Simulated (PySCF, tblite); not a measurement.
**C₃H₆BF₃Si: geometry, infrared bands and NMR shifts**

What infrared bands and NMR shifts should C₃H₆BF₃Si (`C=C(CB(F)F)[SiH2]F`) show?

Programs: tblite 0.8.0 and PySCF 2.14.0, with density-fitted response routines of our own. Each step states its level of theory. These are calculated values for one molecule in the gas phase, unless marked as measured. Atoms are numbered from 0 throughout.

## Step 1: The starting structure

14 atoms, charge 0, multiplicity 1; geometry from: force field or distance geometry start.

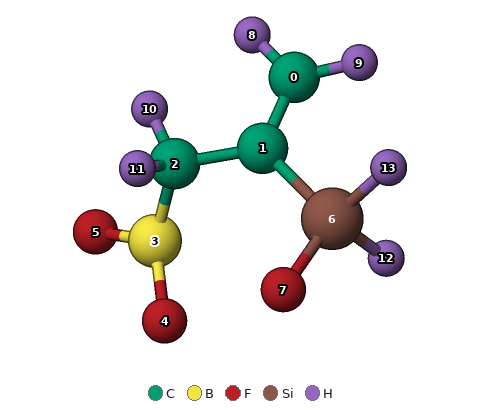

As it starts; carbon teal, boron yellow, fluorine red, silicon brown, hydrogen purple, atoms numbered; sticks join atoms by distance.

## Step 2: Relaxing the molecule with GFN2-xTB

The job: settings as JSON, then the geometry in Å.

```
{"job": {"kind": "relax", "xc": "GFN2-xTB", "basis": "xTB"}, "charge": 0, "multiplicity": 1}
C     -0.903900     1.577500     0.623300
C     -0.415700     0.386000     0.255600
C      0.971500     0.358300    -0.245800
B      1.969500    -0.507800     0.566600
F      1.845900    -1.950700     0.457500
F      3.272800     0.066200     0.871200
Si    -1.501600    -1.061400     0.461300
F     -1.011600    -2.384300    -0.431800
H     -0.246200     2.452300     0.504200
H     -1.922900     1.666200     1.016000
H      1.358500     1.402700    -0.245800
H      1.026500     0.016700    -1.309400
H     -1.568200    -1.393100     1.910400
H     -2.875300    -0.628900     0.104600
```

Launch:

```
> OMP_NUM_THREADS=1 python probes_run.py task.json out
```

The driver reads the jobs from task.json and runs them one after another.

**Question.** This job is followed by: GFN2-xTB harmonic vibrations, gas phase; GIAO PBE0/pcSseg-1 NMR shielding, non-relativistic, gas phase. Predict these results of the whole session: strongest single infrared mode (GFN2-xTB); zero-point energy (GFN2-xTB); 13C shifts against TMS (PBE0/pcSseg-1); 1H shifts against TMS (PBE0/pcSseg-1, means over atoms taken as alike); 11B shifts against BF3·OEt2 (PBE0/pcSseg-1); 19F shifts against CFCl3 (PBE0/pcSseg-1, means over atoms taken as alike); 29Si shifts against TMS (PBE0/pcSseg-1); surface potential, least and greatest.

**Answer**, as computed:

```
                                                                 quantity                       value
                                strongest single infrared mode (GFN2-xTB)       1291 cm⁻¹, 397 km/mol
                                             zero-point energy (GFN2-xTB)               54.6 kcal/mol
                                   13C shifts against TMS (PBE0/pcSseg-1)      151.4, 134.5, 26.2 ppm
   1H shifts against TMS (PBE0/pcSseg-1, means over atoms taken as alike)  6.10, 5.62, 5.38, 2.44 ppm
                              11B shifts against BF3·OEt2 (PBE0/pcSseg-1)                    27.7 ppm
19F shifts against CFCl3 (PBE0/pcSseg-1, means over atoms taken as alike)           -65.7, -228.7 ppm
                                  29Si shifts against TMS (PBE0/pcSseg-1)                    -3.9 ppm
                                    surface potential, least and greatest          -1.00 V and 1.89 V
```

Relaxing lowered the energy by 1.231 eV in 136 steps; the close pair that moved most is B3–F5, from 1.456 to 1.318 Å. All 36 modes are real, so the xTB geometry is a minimum. The strongest single mode, at 1291 cm⁻¹, has its largest shares on B3, C2, H10 and F5 (the list is cut at 4 atoms). GFN2-xTB is a fitted tight-binding method: band positions and strengths are rough. Its intensities can rank the bands wrongly. The most deshielded carbon is C1 (fully substituted alkene carbon), at 151.4 ppm: an sp2 carbon of a C=C bond. At PBE0/pcSseg-1: The largest span, 306 ppm, is at F4, F5, where the paramagnetic term is -231 ppm. By nearest atom (PBE0/pcSseg-1), the HOMO sits on C0, C1 about 34 % each and the LUMO on C0, C1 about 27 % each; H8, H9 about 8 % each.

Wall-clock with 14 atoms in the input: PBE0/pcSseg-1 NMR shielding in PySCF, 75 s, on one thread of Intel Xeon at 2.5 GHz. Time covers all that its run computed. The hosts were shared with other jobs, which can slow a run.
